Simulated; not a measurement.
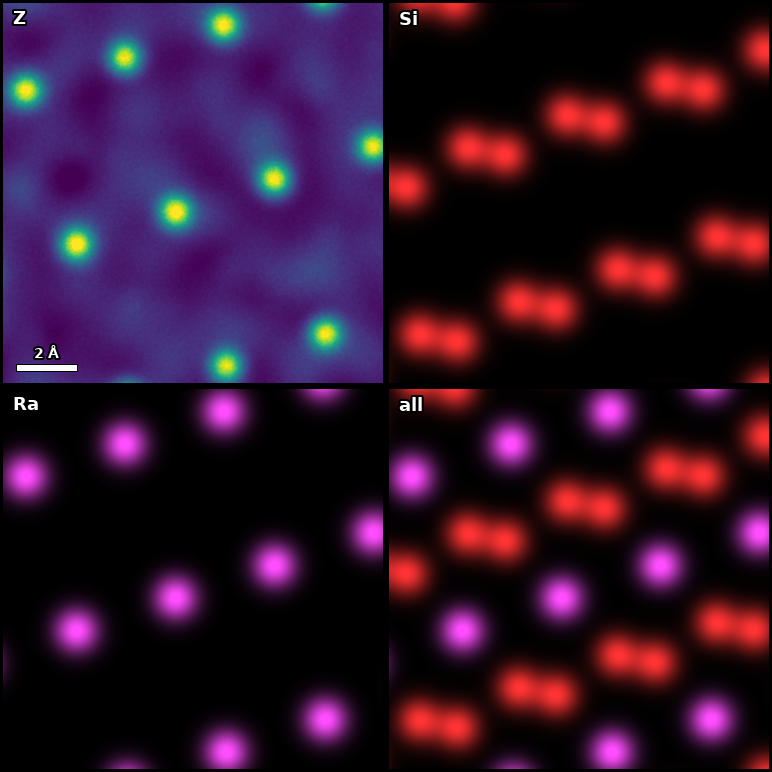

A crystal along [100]. Panel Z: Simulation: incoherent imaging, intensity Z^1.7 per atom, probe width 0.90 Å, thin sample. The probe carries 15 % of its weight in a tail 2.5 times as wide. Shot noise and the speckle of an amorphous layer were added. The other panels are simulated element maps (the number of atoms of one element along the beam, blurred by 1.2 Å; each on its own scale, no channelling); the last overlays them.

Question: Which columns does each element occupy?

Answer: The projected cell (3.51 × 5.47 Å, 90°) holds 3 columns: 2 of Si and 1 of Ra. No column is shared by two of the mapped elements. The brightest columns of the Z-contrast image hold Ra.

The crystal is RaSi2 (P-3m1, No. 164). Model: the geometry relaxed at fixed volume with DFT PBEsol, scalar-relativistic, plane waves, PAW; the starting structure was generated, so it need not be a known form of this composition.

Timing: a run of the PBEsol fixed-volume relaxation behind this (3 atoms in its input) took 16 s of wall time on 4 threads of Arm Neoverse V1, with a peak memory of 0.71 GiB. The host was shared with other jobs. The program was a development build.
